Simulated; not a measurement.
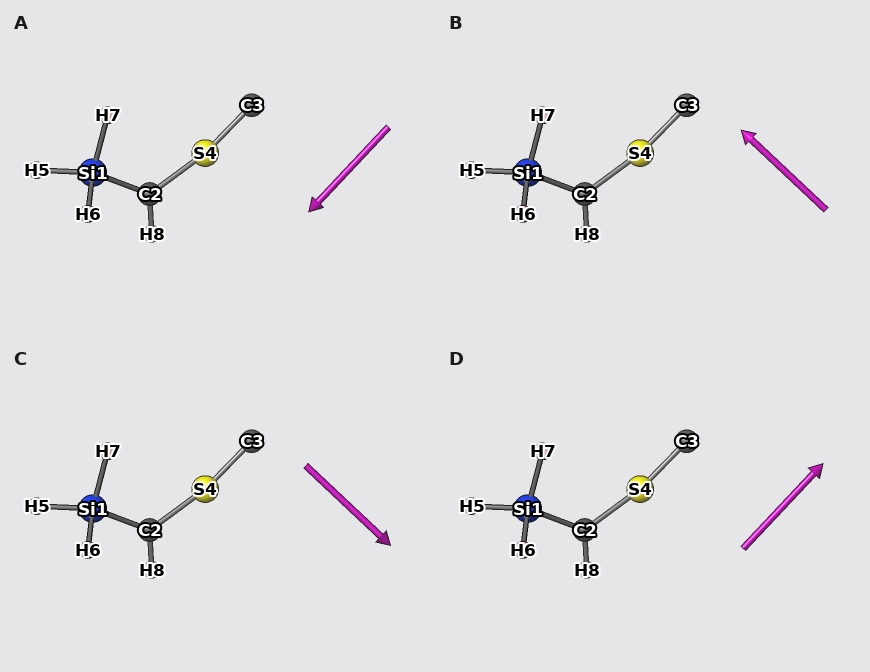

The same molecule four times, each with an arrow. The computed structure is the end point of a PBE-D4/def2-SVP optimisation. No frequency run is at hand to confirm it as a minimum. Method: RKS PBE-D4/def2-SVP.

**Which arrow points along the dipole moment, from the negative to the positive end?**

A. The dipole moment is 2.21 D; it points from the side of C3 to the side of H5, H6 (the outermost atoms at the two ends).

Time and hardware: the run behind this (8 atoms in its input) needed 11 s on 2 threads of Intel Xeon 6975P-C. The host was shared with other jobs. The program was a development build.
